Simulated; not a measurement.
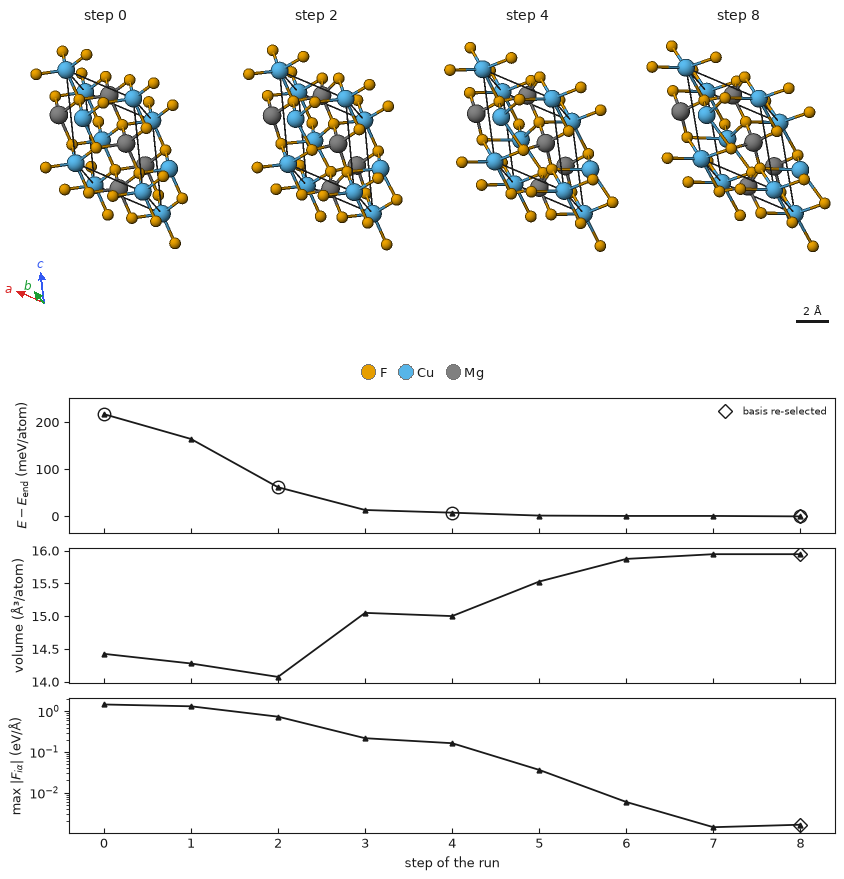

Frames of a relaxation of crystalline MgCuF$_{2}$ (a generated structure, set up in I-42d), marked on the history of the run. The picture is a ball-and-stick view of the cell of the calculation, seen from a free direction.

The start is a swapped structure.

Method: DFT, PAW plane waves, r2SCAN. (plane-wave cutoff 500 eV; k-point mesh 6 × 6 × 6; occupations gaussian; smearing width 0.0169 eV; no spin polarisation; cell and atoms relaxed; at most 80 steps)

### What happens along the run?

The energy falls by 217 meV per atom in 7 accepted moves (8 points after the start). The largest force component goes from 1.5 to 0.0016 eV/Å. Pressure: −1.61 GPa at the start and 0.03 GPa at the end. The SCF was repeated once at an unchanged geometry on a basis and grid sized afresh for the cell, which shifted the energy by 0.9 meV per atom at most. The largest moves relative to the cell, 0.66 Å, are those of F atoms. Mg and Cu stay in place. The volume changes by +10.5 %, with a = b 4.889 → 5.307 Å (+8.6 %), c 5.939 → 5.882 Å (−1.0 %), α 65.7° → 63.2°, β 65.7° → 63.2°. Near-neighbour distances that change, for instance: Cu–F 2.108 → 2.640 Å, F–Mg 2.108 → 1.869 Å. Among the angles between lasting bonds that change: Mg–F–Mg 109.1° → 137.9°, F–Mg–F 110.1° → 105.4°, F–Mg–F 109.1° → 111.5°. The space group stays I-42d (No. 122). From step 0 to 2: F atoms move most (0.26 Å), volume −2.4 %, energy −155 meV per atom. From step 2 to 4: F atoms move most (0.31 Å), volume +6.6 %, energy −54.1 meV per atom. From step 4 to 8: F atoms move most (0.04 Å), volume +6.3 %, energy −7.8 meV per atom.

| step | E − E(0), meV/atom | largest force component, eV/Å | pressure, GPa | volume, Å³/atom | note |
| --- | --- | --- | --- | --- | --- |
| 0 | 0.00 | 1.4713 | -1.61 | 14.427 |  |
| 1 | -52.76 | 1.3267 | -1.27 | 14.280 |  |
| 2 | -155.30 | 0.7380 | 0.73 | 14.075 |  |
| 3 | -203.67 | 0.2184 | -0.34 | 15.052 |  |
| 4 | -209.40 | 0.1646 | 2.69 | 15.003 |  |
| 5 | -215.56 | 0.0364 | 0.94 | 15.530 |  |
| 6 | -216.30 | 0.0059 | 0.05 | 15.875 |  |
| 7 | -216.30 | 0.0014 | 0.00 | 15.947 |  |
| 8 | -217.25 | 0.0016 | 0.03 | 15.947 | same geometry, new basis |

Time and hardware: the run behind this (8 atoms in its input) took 3.6 min (wall time) on 2 threads of Arm Neoverse V2, with a peak memory of 0.73 GiB. Launch command: `dft run input.yaml --threads 2 --pin off --max-ram 2560MiB --backend cpu --events-out ev --progress --plain --runs-dir out`. The host was shared, so the time is rough. The program was a development build.
